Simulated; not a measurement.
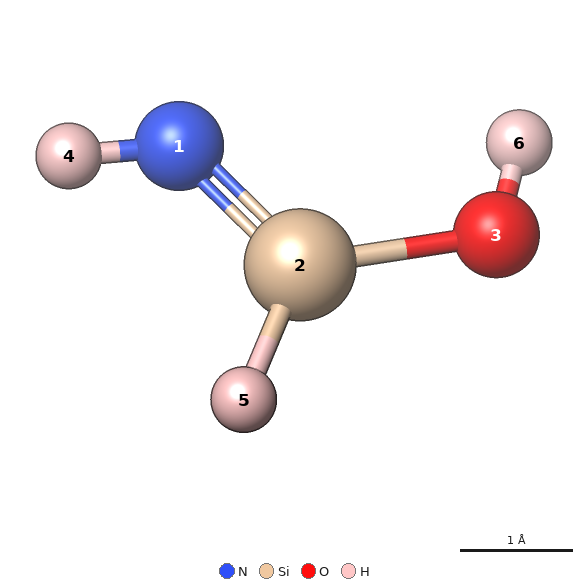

(Drawn from a calculation with the program.)

Orthographic view. Distant atoms are faded towards the background colour. Geometry: moved along internal coordinates away from the minimum.

Give the geometry as a Z-matrix, atoms in numerical order, with these reference atoms: 2 to 1; 3 to 2, 1; 4 to 1, 2, 3; 5 to 2, 1, 4; 6 to 3, 2, 5.

```
N  
Si   1   1.580
O    2   1.815   1   121.0
H    1   1.008   2   125.0   3   180.0
H    2   1.478   1   116.1   4     0.0
H    3   0.962   2   115.1   5   180.0
```

The PBE-D4/def2-TZVPP run behind this (6 atoms in its input) took 1.8 s on 2 threads (processor not recorded). The program was a development build.
